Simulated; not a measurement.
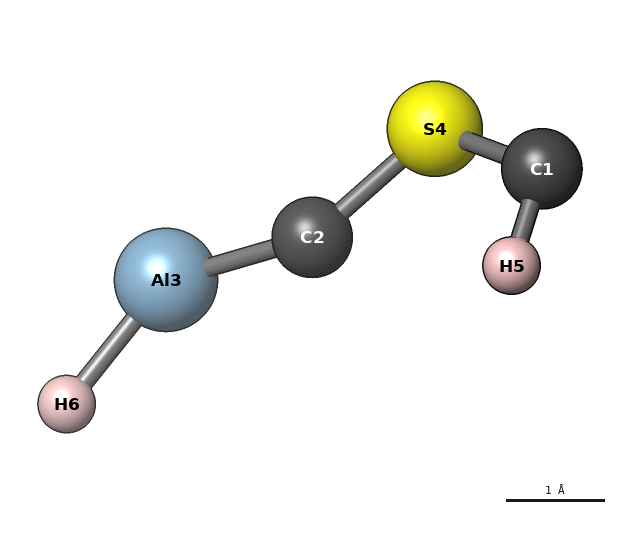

The view is orthographic, and the bar gives the scale. The species has charge −1 and is a spin singlet. The computed structure is the end point of a PBE-D4/def2-SVPD optimisation. No frequency run is at hand to confirm it as a minimum.

Reconstruct the coordinates (Å) as seen: x to the right, y up, z towards the viewer, origin at the mean of the atomic positions.

```xyz
6
C2H2AlS
C    2.07   0.80   1.15
C   -0.27   0.10  -0.30
Al  -1.76  -0.33  -1.23
S    0.98   1.21  -0.05
H    1.76  -0.19   1.59
H   -2.78  -1.60  -1.17
```

The run behind this (6 atoms in its input) took 27 s on 2 threads of Intel Xeon 6975P-C. The host was shared with other jobs. The program was a development build.
